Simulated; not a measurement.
**WH$_{6}$ClOF: geometry relaxation (part 2 of 2)**

Continued. System: WH$_{6}$ClOF. Method: RKS PBE0/def2-SVP. The run did not end well. The input holds or restrains some coordinates. It belongs to a series of runs on one base structure; here: pulled along the bonds that form and break, towards end A.

Geometry of the input (Å):
```
W  0.0000  0.0000  0.0000
O  0.0000  0.0000  2.2900
H  -0.9095  -0.2814  2.6271
H  1.7200  0.0000  0.0000
H  0.0000  1.7200  0.0000
H  -1.7200  0.0000  0.0000
H  0.0000  -1.7200  0.0000
Cl 0.0000  0.0000  -2.3900
F  1.4129  1.4719  0.6779
H  0.9245  0.9631  1.8084
```

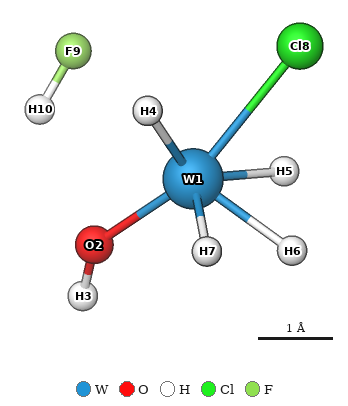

*The geometry at step 14 of the log (ball-and-stick view, seen at a tilt; atoms are numbered from 1 in the order of the input).*

Trajectory as extended XYZ, continued:
```
10
Properties=species:S:1:pos:R:3:forces:R:3 step=2 energy=-19186.26326
W    -0.0642   -0.0744    0.0101    6.0172   5.6009   1.1852
O    -0.0653   -0.0862    2.2009    0.6327   0.5939  -4.2922
H    -0.9182   -0.2779    2.6311    0.3247   0.3714  -0.0581
H     1.7272   -0.0396   -0.0008    0.7328  -3.3311  -0.1501
H    -0.0382    1.7264   -0.0047   -3.3916   0.6295  -0.7631
H    -1.7396   -0.0158    0.0070   -1.9050  -1.5998   0.3800
H    -0.0174   -1.7390    0.0000   -1.7781  -1.9057  -0.4617
Cl    0.0003    0.0001   -2.3569    0.0017  -0.0096   2.5128
F     1.5139    1.5789    0.8056   -1.8158  -1.8235   3.7269
H     1.0294    1.0810    1.7211    1.1813   1.4739  -2.0796
10
Properties=species:S:1:pos:R:3:forces:R:3 step=3 energy=-19187.25360
W    -0.0974   -0.1184    0.0353    6.3657   5.8623   3.6847
O    -0.1354   -0.1671    2.1089    0.6868   0.5278  -4.5583
H    -0.9283   -0.2806    2.6344   -0.4004   0.0230   0.3305
H     1.7339   -0.0786    0.0001    0.3210  -2.7821  -0.4663
H    -0.0771    1.7306   -0.0139   -2.9156   0.1195  -0.8408
H    -1.7686   -0.0409    0.0103   -2.0015  -1.5891  -0.2380
H    -0.0457   -1.7695   -0.0109   -1.8720  -2.0918  -0.8921
Cl   -0.0005   -0.0008   -2.3256   -0.0729  -0.0562   2.0444
F     1.5911    1.6646    0.9183   -0.8499  -0.7900   1.1970
H     1.1558    1.2143    1.6566    0.7389   0.7765  -0.2612
10
Properties=species:S:1:pos:R:3:forces:R:3 step=4 energy=-19188.59349
W    -0.0844   -0.1258    0.0815    5.2364   4.4991   3.5454
O    -0.1865   -0.2155    2.0177   -0.0696   0.5038  -2.9132
H    -0.9319   -0.2817    2.6344    0.1822  -0.0120   0.0722
H     1.7400   -0.1455   -0.0195   -0.1060  -2.1334  -0.6517
H    -0.1490    1.7279   -0.0392   -2.4579  -0.5196  -0.5851
H    -1.8107   -0.0861   -0.0077   -0.8492  -1.3402  -0.6644
H    -0.1003   -1.8171   -0.0434   -1.8443  -0.9661  -0.8623
Cl   -0.0036   -0.0033   -2.2768   -0.0349  -0.0085   1.4697
F     1.7036    1.7897    1.0164    0.1692   0.2365  -0.7085
H     1.2506    1.3110    1.6499   -0.2258  -0.2596   1.2978
10
Properties=species:S:1:pos:R:3:forces:R:3 step=5 energy=-19189.97600
W    -0.0225   -0.1044    0.1080    3.0894   2.9904   2.1281
O    -0.2036   -0.2034    1.9838   -0.2272   0.4141  -1.5652
H    -0.9220   -0.2837    2.6380    0.4231   0.0112  -0.1147
H     1.7390   -0.2474   -0.0610   -0.0790  -1.7638  -0.5692
H    -0.2744    1.6924   -0.0635   -2.0497  -0.9783  -0.2404
H    -1.8076   -0.1527   -0.0552    0.3037  -0.9792  -0.5172
H    -0.2006   -1.8282   -0.0874   -1.4806   0.3050  -0.4426
Cl   -0.0001   -0.0003   -2.2251    0.1283   0.0751   0.8734
F     1.8161    1.9164    1.1123   -0.5200  -0.5271   0.0162
H     1.3035    1.3650    1.6636    0.4120   0.4525   0.4315
10
Properties=species:S:1:pos:R:3:forces:R:3 step=6 energy=-19191.14260
W     0.0427   -0.0650    0.0998    0.9422   1.3424   1.9172
O    -0.1996   -0.1596    1.9705    0.0021   0.3216  -1.4271
H    -0.8977   -0.2813    2.6402    0.4334   0.0718  -0.2050
H     1.7460   -0.3970   -0.1128   -0.0304  -1.2980  -0.4396
H    -0.4538    1.6168   -0.0753   -1.4673  -0.9003  -0.1319
H    -1.7444   -0.2247   -0.0969    0.8028  -0.3881  -0.3125
H    -0.3208   -1.7645   -0.1105   -0.7211   0.8465  -0.1218
Cl    0.0229    0.0134   -2.1973    0.1974   0.1247   0.3289
F     1.8880    2.0050    1.2049   -0.7922  -0.8489   0.1453
H     1.3444    1.4104    1.6908    0.6332   0.7284   0.2464
10
Properties=species:S:1:pos:R:3:forces:R:3 step=7 energy=-19191.87099
W     0.0693   -0.0474    0.0850    0.3885   0.7216   2.0020
O    -0.1798   -0.1103    1.9558    0.0444   0.1529  -1.2295
H    -0.8554   -0.2680    2.6393    0.4110   0.1248  -0.2167
H     1.7346   -0.5432   -0.1663   -0.1271  -0.8206  -0.3384
H    -0.6268    1.5292   -0.0951   -0.9668  -0.6665  -0.1344
H    -1.6668   -0.2528   -0.1344    0.6280  -0.0656  -0.2388
H    -0.3933   -1.6874   -0.1191   -0.3204   0.6211   0.0079
Cl    0.0497    0.0303   -2.1889    0.1745   0.1364  -0.1208
F     1.9127    2.0397    1.2637   -0.5789  -0.6213  -0.0570
H     1.3838    1.4633    1.7734    0.3468   0.4171   0.3257
10
Properties=species:S:1:pos:R:3:forces:R:3 step=8 energy=-19192.31100
W     0.0848   -0.0375    0.0763    0.3615   0.5204   1.9661
O    -0.1458   -0.0716    1.9532    0.0577   0.0752  -1.2010
H    -0.8047   -0.2401    2.6464    0.3275   0.1240  -0.1426
H     1.7063   -0.6832   -0.2248   -0.2658  -0.3572  -0.2338
H    -0.7955    1.4344   -0.1249   -0.4571  -0.4850  -0.1301
H    -1.5959   -0.2488   -0.1764    0.2717   0.0477  -0.1914
H    -0.4363   -1.6244   -0.1130   -0.1332   0.2233   0.0489
Cl    0.0884    0.0634   -2.1950    0.1223   0.1265  -0.2600
F     1.9166    2.0482    1.3027   -0.4294  -0.4620  -0.1814
H     1.4100    1.5130    1.8689    0.1447   0.1869   0.3253
10
Properties=species:S:1:pos:R:3:forces:R:3 step=9 energy=-19192.55286
W     0.0901   -0.0462    0.0640    0.1925   0.3183   1.8520
O    -0.0921   -0.0278    1.9484   -0.0006   0.0076  -1.0742
H    -0.7245   -0.1711    2.6684    0.2416   0.0898  -0.1139
H     1.6357   -0.8032   -0.3104   -0.1628  -0.0398  -0.1655
H    -0.9372    1.3138   -0.1829   -0.0810  -0.2012  -0.1399
H    -1.5572   -0.2368   -0.2359    0.0541   0.0372  -0.1067
H    -0.4672   -1.6083   -0.0977   -0.0267   0.0147   0.0390
Cl    0.1392    0.1196   -2.2176    0.0781   0.1013  -0.2311
F     1.8926    2.0361    1.3445   -0.5899  -0.6392   0.2369
H     1.4487    1.5775    2.0324    0.2945   0.3114  -0.2965
10
Properties=species:S:1:pos:R:3:forces:R:3 step=10 energy=-19192.61376
W     0.0771   -0.0752    0.0661    0.0402   0.2035   1.8568
O    -0.0537   -0.0082    1.9613   -0.0345   0.0028  -1.1150
H    -0.6655   -0.0853    2.7085    0.2206   0.0654  -0.1688
H     1.5747   -0.8681   -0.3822   -0.1844   0.0952  -0.0646
H    -1.0064    1.2270   -0.2381    0.1000  -0.1157  -0.0646
H    -1.5604   -0.2563   -0.2631    0.0520   0.0110  -0.1245
H    -0.4919   -1.6365   -0.0752    0.0498   0.0007  -0.0377
Cl    0.2297    0.2398   -2.2162    0.0159   0.0550  -0.1278
F     1.8694    2.0102    1.3547   -0.5871  -0.6143   0.4341
H     1.4548    1.6062    2.0976    0.3276   0.2963  -0.5879
10
Properties=species:S:1:pos:R:3:forces:R:3 step=11 energy=-19192.63963
W     0.0626   -0.1056    0.0765   -0.2296   0.2578   1.8443
O    -0.0321    0.0007    1.9738   -0.1358  -0.0341  -0.9111
H    -0.6315    0.0159    2.7394    0.3148   0.0378  -0.3681
H     1.5111   -0.8976   -0.4263    0.0058   0.0562  -0.1018
H    -1.0268    1.1599   -0.2726    0.0842   0.0137  -0.0631
H    -1.5621   -0.2859   -0.2979    0.0529  -0.0233  -0.0979
H    -0.5009   -1.6689   -0.0684    0.0722  -0.0363  -0.0710
Cl    0.2929    0.3383   -2.2011    0.0404   0.0206  -0.0339
F     1.8018    2.0320    1.3596   -0.4639  -0.7635   0.6738
H     1.5129    1.5648    2.1304    0.2590   0.4712  -0.8711
10
Properties=species:S:1:pos:R:3:forces:R:3 step=12 energy=-19192.66569
W     0.0439   -0.1205    0.0878   -0.0863   0.2699   1.7099
O    -0.0290   -0.0041    1.9840   -0.1193  -0.0153  -0.8917
H    -0.6173    0.0536    2.7555    0.2874   0.0191  -0.3604
H     1.4897   -0.8998   -0.4437   -0.0950   0.0558   0.0012
H    -1.0370    1.1443   -0.2781    0.0982  -0.0186  -0.0563
H    -1.5746   -0.3068   -0.3060    0.0583  -0.0505  -0.1212
H    -0.5059   -1.6890   -0.0688    0.0664  -0.0319  -0.0859
Cl    0.3486    0.3923   -2.1764   -0.0188   0.0528  -0.0064
F     1.7882    2.0259    1.3450   -0.3291  -0.5767   0.3857
H     1.5213    1.5577    2.1143    0.1383   0.2955  -0.5749
10
Properties=species:S:1:pos:R:3:forces:R:3 step=13 energy=-19192.71062
W     0.0046   -0.1643    0.1200   -0.1375   0.5343   1.2240
O    -0.0184   -0.0140    2.0129   -0.2870   0.0768  -0.5401
H    -0.5834    0.1624    2.7919    0.4154  -0.1101  -0.6623
H     1.4249   -0.9187   -0.4606   -0.1115   0.0429  -0.0536
H    -1.0423    1.0950   -0.3044    0.0579  -0.0899   0.0546
H    -1.5885   -0.3772   -0.3536    0.0859  -0.0864  -0.0287
H    -0.5023   -1.7472   -0.0821    0.0583   0.0054  -0.0881
Cl    0.4190    0.5624   -2.1117    0.0814  -0.1120   0.2693
F     1.8072    1.9753    1.3098   -0.1307  -0.1750  -0.1798
H     1.5072    1.5799    2.0913   -0.0324  -0.0859   0.0047
10
Properties=species:S:1:pos:R:3:forces:R:3 step=14 energy=-19192.73393
W    -0.0104   -0.1601    0.1362   -0.0601   0.4246   1.1277
O    -0.0223   -0.0126    2.0294   -0.1991   0.0745  -0.5602
H    -0.5873    0.1780    2.8015    0.3408  -0.0868  -0.5452
H     1.3895   -0.9151   -0.4645   -0.0608   0.0017   0.0040
H    -1.0480    1.0890   -0.3102    0.0154  -0.0354   0.0262
H    -1.5851   -0.4013   -0.3619   -0.0037  -0.0981   0.0036
H    -0.4863   -1.7478   -0.1040    0.0582   0.0105  -0.0574
Cl    0.4466    0.5791   -2.0778    0.0875  -0.0198   0.1433
F     1.8057    1.9842    1.2970   -0.0941  -0.1230  -0.3038
H     1.5254    1.5602    2.0677   -0.0840  -0.1483   0.1619
10
Properties=species:S:1:pos:R:3:forces:R:3 step=15 energy=-19192.78581
W    -0.0714   -0.1570    0.1649    0.1229   0.2883   1.0541
O    -0.0252   -0.0014    2.0620   -0.0377   0.0162  -0.8000
H    -0.5772    0.2470    2.8205    0.1628  -0.0517  -0.3536
H     1.2846   -0.9227   -0.4561    0.0149  -0.1108  -0.0015
H    -1.0855    1.0678   -0.3402   -0.1063   0.0231  -0.1321
H    -1.6120   -0.5123   -0.3594   -0.0739  -0.0611   0.0738
H    -0.4405   -1.7641   -0.1667    0.0845   0.1226   0.0205
Cl    0.5701    0.6958   -1.9759    0.0227   0.0427   0.2142
F     1.8075    1.9777    1.2495   -0.0610  -0.0176  -0.4460
H     1.5774    1.5229    2.0148   -0.1289  -0.2516   0.3705
10
Properties=species:S:1:pos:R:3:forces:R:3 step=16 energy=-19192.85298
W    -0.1208   -0.1400    0.1757    0.0961   0.1591   0.8650
O    -0.0192    0.0187    2.0745    0.1980  -0.1044  -1.1402
H    -0.5649    0.2982    2.8168   -0.0960   0.0577  -0.0544
H     1.1819   -0.9604   -0.4575    0.0533  -0.0477  -0.0328
H    -1.1506    1.0269   -0.4240   -0.0609  -0.0386  -0.1310
H    -1.6502   -0.6016   -0.3104   -0.0377  -0.0508   0.1462
H    -0.3753   -1.7633   -0.2076    0.0127   0.2388   0.1225
Cl    0.6806    0.8191   -1.8723    0.0195   0.0333   0.2583
F     1.8243    1.9558    1.2204   -0.1207  -0.1112  -0.1918
H     1.6221    1.5002    1.9978   -0.0643  -0.1361   0.1582
10
Properties=species:S:1:pos:R:3:forces:R:3 step=17 energy=-19192.92687
W    -0.1540   -0.1293    0.1597    0.1510   0.3454   0.9392
O    -0.0041    0.0344    2.0558    0.2776  -0.1979  -1.3219
H    -0.5499    0.3366    2.7855   -0.2296   0.1306   0.0513
H     1.1257   -0.9739   -0.4816   -0.0163  -0.0204  -0.0559
H    -1.2107    0.9698   -0.5266   -0.0069  -0.1471  -0.1188
H    -1.6878   -0.6906   -0.2242    0.0523   0.0799   0.1124
H    -0.3737   -1.7515   -0.1902    0.0121   0.0356   0.0930
Cl    0.7919    0.9473   -1.7759   -0.0935  -0.0263   0.3150
F     1.8294    1.9299    1.2089   -0.1186  -0.1462   0.0246
H     1.6612    1.4810    2.0019   -0.0281  -0.0536  -0.0389
10
Properties=species:S:1:pos:R:3:forces:R:3 step=18 energy=-19192.99447
W    -0.1661   -0.1212    0.1453    0.0038   0.4830   0.5340
O     0.0093    0.0430    2.0369    0.2644  -0.1856  -1.2242
H    -0.5505    0.3836    2.7400   -0.2296   0.1518   0.0100
H     1.0674   -0.9946   -0.5358    0.0535   0.0352   0.0055
H    -1.2798    0.8470   -0.6584    0.1805  -0.1490   0.0662
H    -1.7204   -0.6926   -0.1384    0.1299  -0.0524   0.1387
H    -0.3491   -1.7593   -0.1346   -0.1128   0.0133   0.0624
Cl    0.8682    1.0907   -1.6706   -0.1987  -0.1518   0.3680
F     1.8332    1.9138    1.2180   -0.0795  -0.1924   0.2523
H     1.7157    1.4434    2.0112   -0.0114   0.0477  -0.2131
10
Properties=species:S:1:pos:R:3:forces:R:3 step=19 energy=-19193.05173
W    -0.1692   -0.1100    0.1025    0.0286   0.1342   0.9814
O    -0.0004    0.0289    1.9927   -0.2079   0.4018  -0.6672
H    -0.5479    0.5427    2.6188    0.1926  -0.2879  -0.4393
H     1.0699   -0.9659   -0.5880    0.0091  -0.0077  -0.0630
H    -1.3314    0.7637   -0.7283    0.0971  -0.1183   0.0130
H    -1.7137   -0.7574   -0.0237    0.1000   0.0171  -0.0110
H    -0.3381   -1.7649   -0.0884   -0.0585   0.0502  -0.0490
Cl    0.8520    1.2015   -1.6273   -0.1488  -0.0962   0.2290
F     1.8547    1.8440    1.2805   -0.0304  -0.1386   0.2872
H     1.7520    1.3711    2.0746    0.0183   0.0453  -0.2812
10
Properties=species:S:1:pos:R:3:forces:R:3 step=20 energy=-19193.03330 accepted=F
W    -0.1708   -0.1067    0.1200   -0.1270   0.2533   0.4889
O    -0.0170    0.1013    2.0072   -0.4790   0.2863  -0.5839
H    -0.6260    0.6172    2.5843    0.4877  -0.4149  -0.5713
H     1.0670   -0.9473   -0.5921    0.1075  -0.0044   0.0820
H    -1.3472    0.6734   -0.7782    0.0590  -0.0513   0.1195
H    -1.6816   -0.8315   -0.0015    0.0177   0.1820   0.0672
H    -0.3678   -1.7574   -0.1037    0.1364  -0.0119   0.0473
Cl    0.8401    1.2953   -1.5474   -0.2185  -0.2238   0.2769
F     1.8396    1.8645    1.3000    0.2002  -1.0225   1.2634
H     1.8915    1.2448    2.0248   -0.1842   1.0072  -1.1902
10
Properties=species:S:1:pos:R:3:forces:R:3 step=21 energy=-19193.07518
W    -0.1713   -0.1074    0.1051   -0.0175   0.1877   1.1261
O    -0.0302    0.0757    1.9938   -0.1536   0.3001  -0.7770
H    -0.6079    0.6055    2.5756    0.1774  -0.2520  -0.3255
H     1.0968   -0.9516   -0.5545    0.0089   0.0786  -0.1459
H    -1.3750    0.7028   -0.7253    0.1342  -0.0613  -0.1044
H    -1.6983   -0.7872   -0.0135    0.0494  -0.0189   0.0095
H    -0.3110   -1.7610   -0.1119   -0.0476  -0.0185  -0.0006
Cl    0.8145    1.2723   -1.5784   -0.1433  -0.1248   0.1643
F     1.9084    1.7968    1.2705    0.0152  -0.1090   0.2185
H     1.8020    1.3076    2.0520   -0.0231   0.0180  -0.1652
10
Properties=species:S:1:pos:R:3:forces:R:3 step=22 energy=-19193.10394
W    -0.1829   -0.1052    0.1186    0.0881   0.3572   0.6818
O    -0.0552    0.1455    2.0031   -0.1378   0.0922  -0.8752
H    -0.6851    0.6557    2.5424    0.1455  -0.1694  -0.2082
H     1.1217   -0.8756   -0.5787   -0.1205  -0.0163   0.1293
H    -1.3787    0.6355   -0.7858    0.0264  -0.1224   0.1404
H    -1.6869   -0.8293    0.0214   -0.0093  -0.0388   0.0093
H    -0.2912   -1.7625   -0.1012    0.0337  -0.0465   0.0216
Cl    0.7451    1.3218   -1.5379   -0.0297   0.0165   0.0575
F     1.9726    1.7253    1.2742    0.0938  -0.0481   0.0922
H     1.8685    1.2425    2.0573   -0.0902  -0.0244  -0.0488
10
Properties=species:S:1:pos:R:3:forces:R:3 step=23 energy=-19193.13280
W    -0.1881   -0.0818    0.1114    0.0750   0.1195   0.7755
O    -0.0751    0.1995    1.9937   -0.0859   0.0874  -0.9285
H    -0.7472    0.6753    2.5100    0.0947  -0.1248  -0.1304
H     1.1242   -0.8568   -0.5667   -0.0792   0.0947   0.0690
H    -1.4242    0.5824   -0.7978    0.0695  -0.0845   0.0672
H    -1.6644   -0.8648    0.0343   -0.0347   0.0080   0.0506
H    -0.2524   -1.7469   -0.0906    0.0242  -0.0227   0.0335
Cl    0.6991    1.3838   -1.5218   -0.0373   0.0356   0.0382
F     2.0777    1.6265    1.2581   -0.0213  -0.2583   0.4844
H     1.8784    1.2364    2.0827   -0.0050   0.1452  -0.4595
10
Properties=species:S:1:pos:R:3:forces:R:3 step=24 energy=-19193.16255
W    -0.1969   -0.0684    0.1057    0.1526   0.3292   0.9373
O    -0.1048    0.2760    1.9835   -0.1748   0.0716  -0.9957
H    -0.8369    0.6918    2.4732    0.1850  -0.1516  -0.1595
H     1.1542   -0.7941   -0.5516   -0.1234   0.0540   0.0336
H    -1.4608    0.5096   -0.8246    0.0832  -0.1012   0.0422
H    -1.6551   -0.8879    0.0670   -0.0050  -0.0549   0.0620
H    -0.1990   -1.7415   -0.0729    0.0112  -0.0008   0.0093
Cl    0.6285    1.4655   -1.4914   -0.0520   0.0103   0.0615
F     2.1995    1.4760    1.2318   -0.2954  -0.3809   1.0458
H     1.8993    1.2265    2.0928    0.2186   0.2243  -1.0365
10
Properties=species:S:1:pos:R:3:forces:R:3 step=25 energy=-19193.22925
W    -0.2022   -0.0249    0.0767    0.1213   0.3850   1.0145
O    -0.1467    0.3975    1.9396   -0.2029   0.0181  -0.9107
H    -0.9380    0.7227    2.4090    0.2919  -0.1846  -0.1827
H     1.1672   -0.7249   -0.5573   -0.0097  -0.0228   0.1007
H    -1.4866    0.3711   -0.9277    0.0346  -0.1917   0.0864
H    -1.6232   -0.9241    0.2608    0.1344   0.1704  -0.1471
H    -0.1370   -1.6999   -0.0847   -0.0829  -0.0598   0.0109
Cl    0.5668    1.5810   -1.4536   -0.1790   0.0330   0.0474
F     2.2822    1.3270    1.2504   -0.1540  -0.2546   0.5458
H     1.9454    1.1282    2.1003    0.0463   0.1071  -0.5653
```

What the run reported:

- outcome: not converged
- wall time: 83 s (CPU time 2.7 min)
- peak memory: 0.25 GiB

What went wrong:

The run did not converge: “geometry relaxation did not converge after 25 steps: max|allowed force component| = 1.01e0 eV/Å without the restraints, 1.02e0 eV/Å with the forces of `relax.restrain` added, the figure compared with `relax.f_tol` (threshold 1.5e-1). Raise `relax.max_steps` over both its present limit and 25, loosen `relax.f_tol`, or start from a geometry closer to equilibrium …” Its last values aren't those of a finished run.

Hardware used: 2 threads of Arm Neoverse V2. The host was shared with other jobs. The program was a development build.
